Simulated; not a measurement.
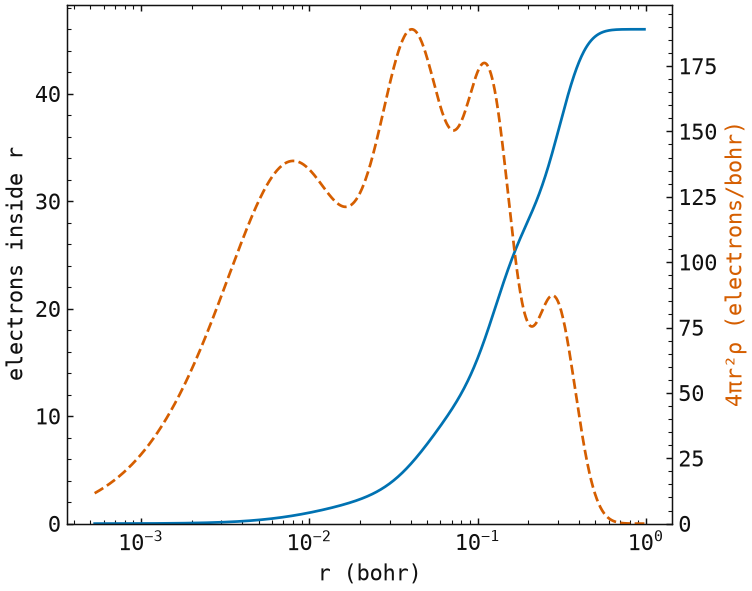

Am⁴⁹⁺ (Z = 95, 46 electrons) in the configuration [Kr] 4d10. Theory: scalar-relativistic Kohn-Sham, PBEsol, spin-polarised, spherical densities, point nucleus (computed with the in-house radial solver).

The plot shows the number of electrons inside radius r (solid) and the radial density 4πr²ρ (dashed).

Question: Read the plot.

Answer: The count levels off at 46 electrons. Half of them lie within 0.146 bohr, 90 % within 0.368 bohr and 99 % within 0.520 bohr. The radial density has minima at 0.0164, 0.0720 and 0.210 bohr, where the count stands at 1.8, 10.9 and 29.1; these part the shells that the density resolves.

Run time: the run behind this took 0.2 s of wall time on one thread (processor not recorded).
